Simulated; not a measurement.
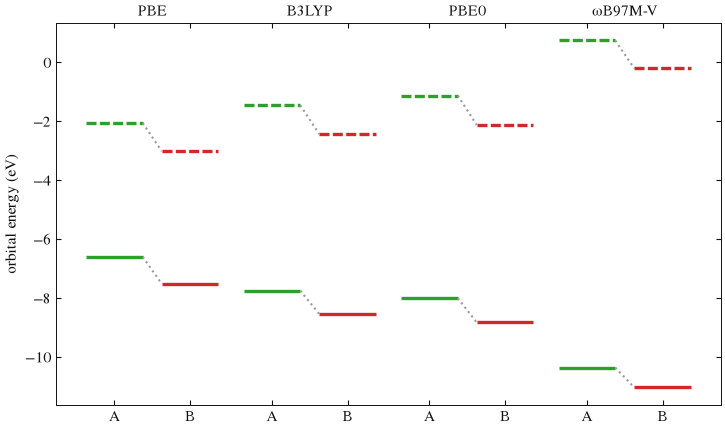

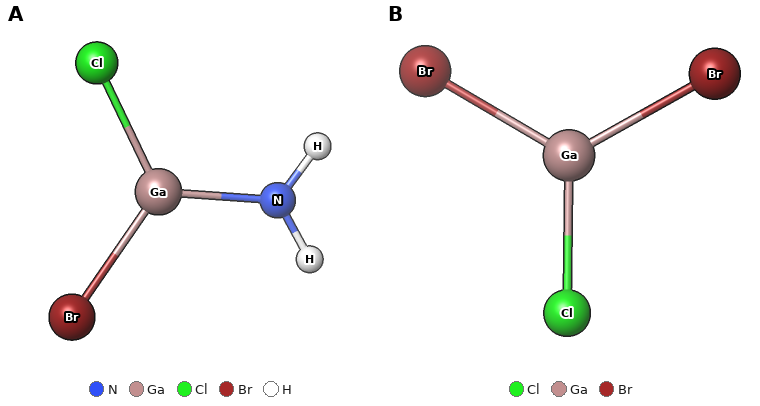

One change: A, GaNH₂BrCl (SMILES [NH2][Ga]([Cl])[Br]), becomes B, GaBr₂Cl (SMILES [Cl][Ga]([Br])[Br]). NH₂ on Ga is replaced by Br. HOMO (solid) and LUMO (dashed) computed in def2-TZVPP at PBE0-D4/def2-TZVP geometries, both minima by their frequencies, gas phase. Empty levels above zero depend strongly on the basis.

> What does the change do to HOMO and LUMO?

PBE: the HOMO falls by 0.91 eV, the LUMO falls by 0.96 eV, and the separation goes from 4.55 to 4.50 eV. B3LYP: the HOMO falls by 0.79 eV, the LUMO falls by 0.98 eV, and the separation goes from 6.29 to 6.10 eV. PBE0: the HOMO falls by 0.82 eV, the LUMO falls by 0.99 eV, and the separation goes from 6.88 to 6.70 eV. ωB97M-V: the HOMO falls by 0.67 eV, the LUMO falls by 0.94 eV, and the separation goes from 11.10 to 10.83 eV.

> Do the functionals agree on the effect?

They agree on the direction for both levels; the HOMO shift lies between −0.91 and −0.67 eV and the LUMO shift between −0.99 and −0.94 eV, while the separations themselves differ by up to 6.6 eV between functionals.
